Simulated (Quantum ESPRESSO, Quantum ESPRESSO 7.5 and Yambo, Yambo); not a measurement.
# InS (GaSe-type monolayer): Bethe-Salpeter spectra with Yambo

Aim: follow the lowest exciton of InS (GaSe-type monolayer) as the mesh is refined.

Main program and level: Quantum ESPRESSO 7.5 and Yambo 5.3.0; PBE and many-body steps on it, plane waves.

### Step 1. The starting structure

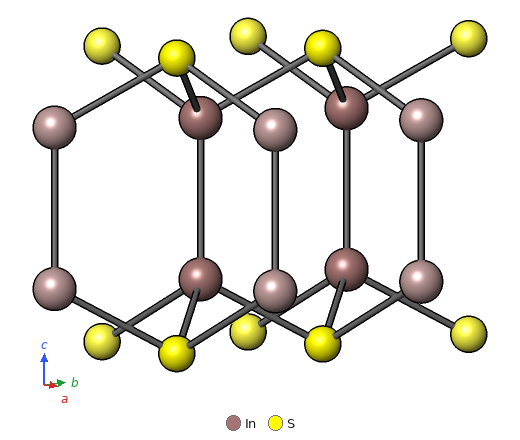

Start, viewed from the side, with the c axis up; indium brown, sulfur yellow. 1×2×1 cells are drawn. Some periodic images of atoms are drawn too.

The cell holds 4 atoms: 2 In and 2 S. Cell: a = 3.925 Å, b = 3.925 Å, c = 19.000 Å, α = 90.0°, β = 90.0°, γ = 120.0°. Vacuum lies along c.

The structure was relaxed with PBE. The runs that relaxed it are not among those shown.

### Step 2. Empty states on the mesh, 6×6×1 mesh, 98 bands

This step: Quantum ESPRESSO 7.5; DFT, PBE, plane waves, norm-conserving pseudopotentials.

The sums over transitions need many empty states on a uniform mesh; this step solves for them.

The input, pw.in:

```
&control
  calculation = 'nscf'
  prefix = 'x'
  outdir = 'o'
  pseudo_dir = 'pseudo'
/
&system
  ibrav = 0
  nat = 4
  ntyp = 2
  ecutwfc = 80.0
  nbnd = 98
  force_symmorphic = .true.
/
&electrons
  conv_thr = 1e-9
  electron_maxstep = 80
  diago_full_acc = .true.
  diago_thr_init = 5e-6
/
ATOMIC_SPECIES
  In 114.82 In.upf
  S 32.06 S.upf
CELL_PARAMETERS angstrom
  3.9248451549 0.0000000003 0.0000000000
  -1.9624225777 3.3990156099 0.0000000000
  0.0000000000 0.0000000000 19.0000000000
ATOMIC_POSITIONS crystal
  In 0.3333333333 0.6666666667 0.5743612420
  In 0.3333333333 0.6666666667 0.4256387580
  S 0.6666666667 0.3333333333 0.6362029733
  S 0.6666666667 0.3333333333 0.3637970267
K_POINTS automatic
  6 6 1 0 0 0
```

The run is started by

```sh
> OMP_NUM_THREADS=1 mpirun -n 8 pw.x -nk 4 -in pw.in > pw.out
```

The log of the run:

```text
Program PWSCF v.7.5 starts

     This program is part of the open-source Quantum ESPRESSO suite
     for quantum simulation of materials; please cite
         "P. Giannozzi et al., J. Phys.:Condens. Matter 21 395502 (2009);
         "P. Giannozzi et al., J. Phys.:Condens. Matter 29 465901 (2017);
         "P. Giannozzi et al., J. Chem. Phys. 152 154105 (2020);
     in publications or presentations arising from this work. More details at

     Atomic positions and unit cell read from directory:
     o/x.save/

     Message from routine setup:
[...]
-115.3765-115.3752 -73.8624 -73.8622 -73.8609 -73.8606 -73.8390 -73.8190
[...]
21.0197  21.1758  21.5765  21.9319  22.3866  23.2646  23.3062  23.5510
    23.7676  23.8564  23.9039  24.1472  24.2643  24.3562  24.5934  24.8214
    25.0032  25.3967

          k = 0.0000-0.5774 0.0000 ( 20692 PWs)   bands (ev):

     [... further k-points ...]

     highest occupied, lowest unoccupied level (ev):    -0.7646    0.8802

     XML data file, pseudopotentials, collected wavefunctions

=------------------------------------------------------------------------------=
   JOB DONE.
=------------------------------------------------------------------------------=
```

It took 23 s on 8 MPI ranks of Arm Neoverse V1, shared host; peak memory 1.2 GiB; 3.1 min of CPU time.

This step gave:

```
gap                                                           : 1.645 eV
k of the valence top                                          : 0, 0.1667, 0
k of the conduction bottom                                    : 0, 0, 0
least direct gap                                              : 1.728 eV
k points computed                                             : 7
lowest point of the top converged band, above the valence top : 24.99 eV
```

On this mesh the gap is 1.645 eV.

The density comes from a self-consistent run that is not shown.

### Step 3. Conversion and set-up

This step: Yambo 5.3.0; conversion and set-up on PBE, plane waves, norm-conserving pseudopotentials.

The states are converted to the many-body program's format and the q mesh is built.

The run is started by

```sh
> (cd o/x.save; p2y > p2y.log; mv SAVE ../..); yambo > setup.log
```

The log of the run:

```text
 Yambo, version 5.3.0

 [02] CORE Variables Setup
 =========================

  [02.01] Unit cells
  ==================

  Cell kind             :  HCP
  Atoms in the cell     :  In  S
  number of In atoms    :  2
  number of S  atoms    :  2

  List of atomic masses
  Mass of In    :  114.8200
  Mass of S     :  32.06000

  List of atomic coordinates    : [cc]
  In1       : -0.68580E-09   4.2821       20.622      order 1
  In2       : -0.68580E-09   4.2821       15.282      order 2
  S1       :   3.70844   2.14107  22.84274  order 3
[...]
BZ  Q-points                                      :   36

 K/Q-points units:
 rlu = crystal or reduced units; cc = cartesian coordinates; iku = interal k-units

 Q [1]          [rlu]:  0.000000  0.000000  0.000000
 Q [2]          [rlu]:  0.14337E-17  0.16667       0.0000
 Q [3]          [rlu]:  0.28675E-17  0.33333       0.0000
 Q [4]          [rlu]: -0.43012E-17 -0.50000       0.0000
 Q [5]          [rlu]:  0.166667  0.166667  0.000000
 Q [6]          [rlu]:  0.166667  0.333333  0.000000
 Q [7]          [rlu]:  0.333333  0.333333  0.000000

  [03.01] X indexes
  =================

   [03.01.01] Sigma indexes
   ========================

 [06] Game Over & Game summary
```

### Step 4. Screening and self-energy, 6×6×1 mesh, 98 bands, screening to 88.4 eV

Now the one-shot GW correction: screening in the RPA, then the self-energy of the levels asked for.

This step: G0W0 on PBE, plane waves, norm-conserving pseudopotentials.

The input, gw1.in:

```
HF_and_locXC
gw0
dyson
ppa
em1d
rim_cut
rim_w
RandQpts= 3000000
RandGvec= 100 RL
CUTGeo= "slab z"
RandGvecW= 9 RL
EXXRLvcs= 80 Ry
VXCRLvcs= 320 Ry
Chimod= "HARTREE"
% BndsRnXp
 1 | 98 |
%
NGsBlkXp= 6.5 Ry
% LongDrXp
 1 | 1 | 0 |
%
% GbndRnge
 1 | 98 |
%
DysSolver= "n"
ExtendOut
PPAPntXp= 27.21138 eV
% QPkrange
 2 | 2 | 26 | 29 |
 1 | 1 | 26 | 29 |
%
```

The run is started by

```sh
> OMP_NUM_THREADS=2 mpirun -n 4 yambo -F gw1.in -J gw1 -C gw1 > gw1.log
```

The log of the run:

```text
 Yambo, version 5.3.0

 [02] CORE Variables Setup
 =========================

  [... cell, symmetries and grids as in the set-up ...]

  [02.05] Energies & Occupations
  ==============================

  [X] === General ===
  [X] Electronic Temperature                        :  0.000000  0.000000 [eV K]
  [X] Bosonic    Temperature                        :  0.000000  0.000000 [eV K]
  [X] Finite Temperature mode                       : no
  [X] El. density                                   :  0.21304E+24 [cm-3]
[...]
Sc bands terminator                              : no
  Sx RL components                                 :  20671

  QP @ state[ 1 ] K range                          :  1  2
  QP @ state[ 1 ] b range                          :  26  29
  GF energies kind                                 : Perdew, Burke & Ernzerhof(X)+Perdew, Burke & Ernzerhof(C)
  GF WF`s kind                                     : Perdew, Burke & Ernzerhof(X)+Perdew, Burke & Ernzerhof(C)
  Xs energies kind                                 : Perdew, Burke & Ernzerhof(X)+Perdew, Burke & Ernzerhof(C)
  Xs WF`s kind                                     : Perdew, Burke & Ernzerhof(X)+Perdew, Burke & Ernzerhof(C)

 [14] Game Over & Game summary
```

Numbers from this step:

```yaml
g0w0_gap_on_the_points_computed: 3.251 eV
starting_gap_on_the_mesh: 1.645 eV
k_of_the_valence_top: 0, 0.1667, 0
k_of_the_conduction_bottom: 0, 0, 0
least_direct_g0w0_gap_on_the_computed_points: 3.356 eV
```

The gap on the mesh goes from 1.64 eV to 3.25 eV, a correction of +1.61 eV.

The gap opens by 1.606 eV; the next steps shift the empty bands rigidly by 1.628 eV, the correction at the start's least direct gap. The exciton steps add spin-orbit coupling, which this shift does not hold.

### Step 5. Empty states on the mesh, 6×6×1 mesh, 114 bands

This step: Quantum ESPRESSO 7.5; DFT, PBE with spin-orbit coupling, plane waves, norm-conserving pseudopotentials.

pw.in, as its differences from that of step 2:

```diff
@@ -11,4 +11,6 @@
   ecutwfc = 80.0
-  nbnd = 98
+  nbnd = 114
   force_symmorphic = .true.
+  noncolin = .true.
+  lspinorb = .true.
 /
```

The run is started by

```sh
> OMP_NUM_THREADS=1 mpirun -n 8 pw.x -nk 4 -in pw.in > pw.out
```

The log of the run:

```text
[banner, memory and clock lines left out]
Program PWSCF v.7.5 starts

     Atomic positions and unit cell read from directory:
     o/x.save/

     Message from routine setup:
     using ibrav=0 with symmetry is DISCOURAGED, use correct ibrav instead

     bravais-lattice index     =            0
     lattice parameter (alat)  =       7.4169  a.u.
     unit-cell volume          =    1710.5111 (a.u.)^3
     number of atoms/cell      =            4
     number of atomic types    =            2
     number of electrons       =        54.00
[...]
[... 3 further rows ...]
[...]
15.0632  15.0633

          k =-0.0000 0.3849 0.0000 ( 20650 PWs)   bands (ev):

  -115.2824-115.2824-115.2811-115.2811 -78.3892 -78.3892 -78.3849 -78.3849
[...]
7.6374   7.6374   7.7705   7.7705   8.4484   8.4484   8.7391   8.7391
     [... 3 further rows ...]
    14.3430  14.3430  14.4376  14.4376  14.5010  14.5010  15.0323  15.0324
    15.1854  15.1855

          k = 0.0000-0.5774 0.0000 ( 20692 PWs)   bands (ev):

     [... further k-points ...]

     highest occupied, lowest unoccupied level (ev):    -0.7616    0.8853

     XML data file, pseudopotentials, collected wavefunctions
```

Wall time 54 s (8 MPI ranks); peak memory 2.3 GiB.

This step gave:

```
gap                                                           : 1.647 eV
k of the valence top                                          : 0, 0.1667, 0
k of the conduction bottom                                    : 0, 0, 0
least direct gap                                              : 1.727 eV
k points computed                                             : 7
lowest point of the top converged band, above the valence top : 15.26 eV
```

On this mesh the gap is 1.647 eV.

The density comes from a self-consistent run that is not shown, made with spin-orbit coupling and fully relativistic files.

### Step 6. Conversion and set-up

This step: Yambo 5.3.0; conversion and set-up on PBE with spin-orbit coupling, plane waves, norm-conserving pseudopotentials.

The run is started by

```sh
> (cd o/x.save; p2y > p2y.log; mv SAVE ../..); yambo > setup.log
```

The log of the run:

```text
 Yambo, version 5.3.0

 [02] CORE Variables Setup
 =========================

  [02.01] Unit cells
  ==================

  Cell kind             :  HCP
  Atoms in the cell     :  In  S
  number of In atoms    :  2
  number of S  atoms    :  2

  List of atomic masses
  Mass of In    :  114.8200
  Mass of S     :  32.06000

  List of atomic coordinates    : [cc]
  In1       : -0.68580E-09   4.2821       20.622      order 1
  In2       : -0.68580E-09   4.2821       15.282      order 2
  S1       :   3.70844   2.14107  22.84274  order 3
[...]
BZ  Q-points                                      :   36

 K/Q-points units:
 rlu = crystal or reduced units; cc = cartesian coordinates; iku = interal k-units

 Q [1]          [rlu]:  0.000000  0.000000  0.000000
 Q [2]          [rlu]:  0.14337E-17  0.16667       0.0000
 Q [3]          [rlu]:  0.28675E-17  0.33333       0.0000
 Q [4]          [rlu]: -0.43012E-17 -0.50000       0.0000
 Q [5]          [rlu]:  0.166667  0.166667  0.000000
 Q [6]          [rlu]:  0.166667  0.333333  0.000000
 Q [7]          [rlu]:  0.333333  0.333333  0.000000

  [03.01] X indexes
  =================

   [03.01.01] Sigma indexes
   ========================

 [06] Game Over & Game summary
```

(Part 1 of 3 ends here.)

[Paths, hosts, dates, memory and timing lines, banners, echoed tables and standing remarks are left out of the program output.]

[Logs are printed without paths, hosts, clocks, repeated set-up lines and the standing remarks that a program may print on its own settings, such as how far it seeks lower states.]

[Runs of the session that timed out or met a known fault of the program may be left out.]

[Hosts, paths, dates, database ids (printed as entryN), source tags and the programs' standing remarks are cut or masked in the printed files.]
